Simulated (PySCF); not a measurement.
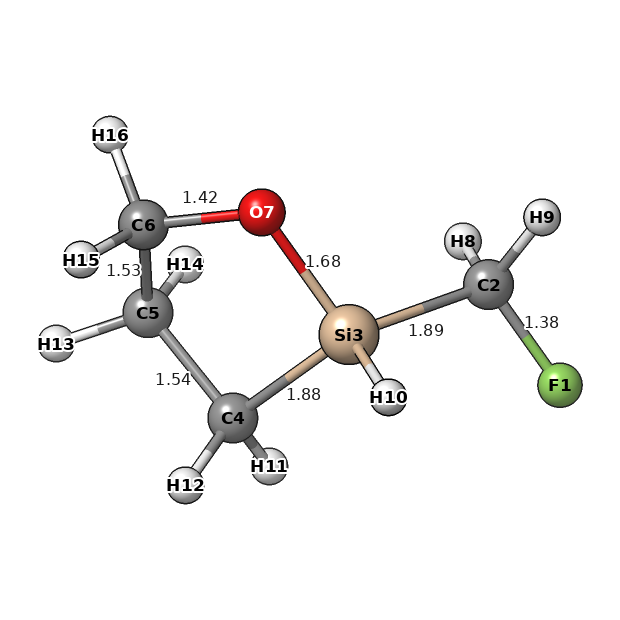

Bond lengths are marked in Å; every bond is drawn as one stick. The computed structure is the end point of a PBE0-D3(BJ)/def2-SVP optimisation. No frequency run is at hand to confirm it as a minimum.

Question: Which of the marked bonds are single, double, triple or aromatic?

Answer: F1–C2 single; C2–Si3 single; Si3–C4 single; Si3–O7 single; C4–C5 single; C5–C6 single; C6–O7 single.

Question: Give the structure as SMILES.

Answer: FC[Si@@H]1CCCO1

The PBE0-D3(BJ)/def2-SVP geometry optimisation behind this (16 atoms in its input) took 2.7 min of wall time on one thread of AMD EPYC 7R43, with a peak memory of 0.59 GiB. The host was shared with other jobs, which can slow a run.
